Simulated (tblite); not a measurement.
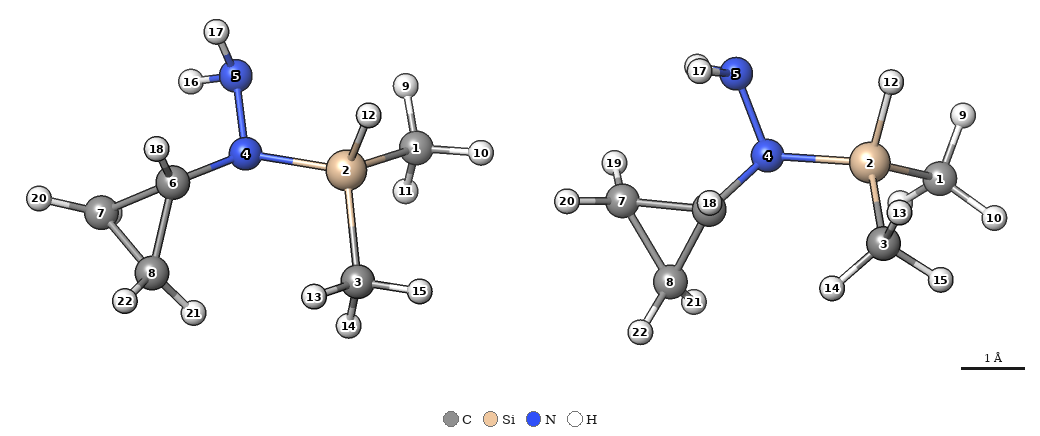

Two geometries of C$_{5}$H$_{14}$N$_{2}$Si, drawn at one scale. One is the start of a relaxation, the other its converged end. Style: ball-and-stick. Shown from a free direction.

Theory: GFN2-xTB geometry optimisation, gas phase in tblite. 

Which geometry has the lower energy?

Answer. The left one is the relaxed one. The largest move after the best rigid fit is that of H13, 1.87 Å. By element the largest moves are H 1.87 Å, C 0.87 Å, N 0.60 Å, Si 0.19 Å. Some distances before and after: Si2–C3 1.844 → 1.898 Å, C3–H15 1.126 → 1.085 Å, N5–H17 1.056 → 1.021 Å, C1–H9 1.118 → 1.084 Å. Bond angles that change, for instance: Si2–N4–C6 114.5° → 124.8°, H13–C3–H14 115.1° → 107.9°, C7–C8–H22 111.8° → 118.9°. Groups turn about Si2–C3 by about 55°, Si2–N4 by about 50°, C1–Si2 by about 45°. After 222 geometry steps the energy has fallen by 97.2 kJ/mol. Cost: 2 s on 1 thread of Arm Neoverse V1 (shared host).
